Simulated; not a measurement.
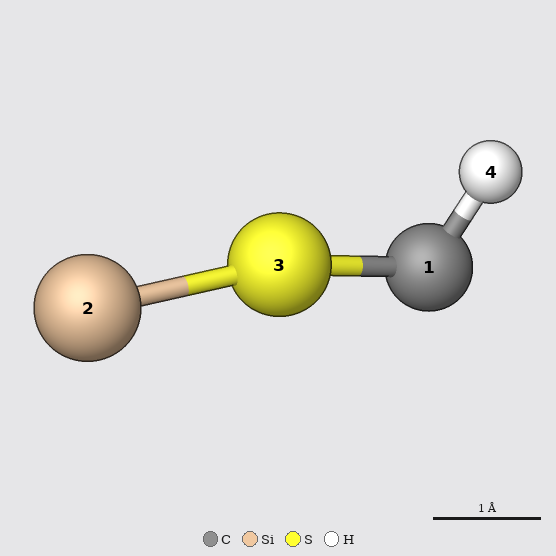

Atoms carry their numbers in the input. The species has charge −1 and is a spin singlet. The computed structure is the end point of a PBE0-D4/def2-TZVPD optimisation. No frequency run is at hand to confirm it as a minimum.

Q: Describe the coordination of atom 1.

A: C1 has 2 neighbours (S3 at 1.62, H4 at 1.10 Å); the arrangement is bent.

Q: Which bond is the longest?

A: Si2–S3, 1.996 Å.

Time and hardware: the PBE0-D4/def2-TZVPD run behind this (4 atoms in its input) took 17 s of wall time on 2 threads of Arm Neoverse V1. The host was shared, and the program was a development build.
